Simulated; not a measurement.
```xyz
10

C    -1.3038    0.0441    2.6105
C     0.1879   -0.0394    2.4829
C     1.0462    0.9873    2.3726
K     6.2052    0.0642    1.9514
Zn    3.0209    0.6964    2.2094
H    -1.6482    1.0896    2.6062
H    -1.8100   -0.4873    1.7851
H    -1.6565   -0.4295    3.5439
H     0.5787   -1.0719    2.4840
H     0.5835    1.9908    2.3788
```

Geometry: PBE0-D3(BJ)/def2-SVP.

Level of theory: isolated molecule in a Gaussian basis; Kohn-Sham density functional theory, functional PBE0.

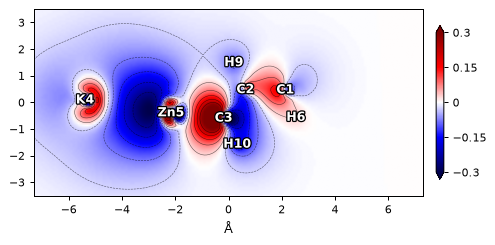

C3H5KZn. The HOMO on the plane of atoms C1, C2 and H9 (values in Å⁻³ᐟ²; the overall sign is arbitrary).

### What is the character of this orbital?

It lies mainly on Zn5 (about 50 %), K4 (about 30 %) and C3 (about 15 %). Its energy is −3.86 eV.

Timing: the run behind this (10 atoms in its input) took 14 s (wall time) on 2 threads of Arm Neoverse V1. The host was shared with other jobs. The program was a development build.
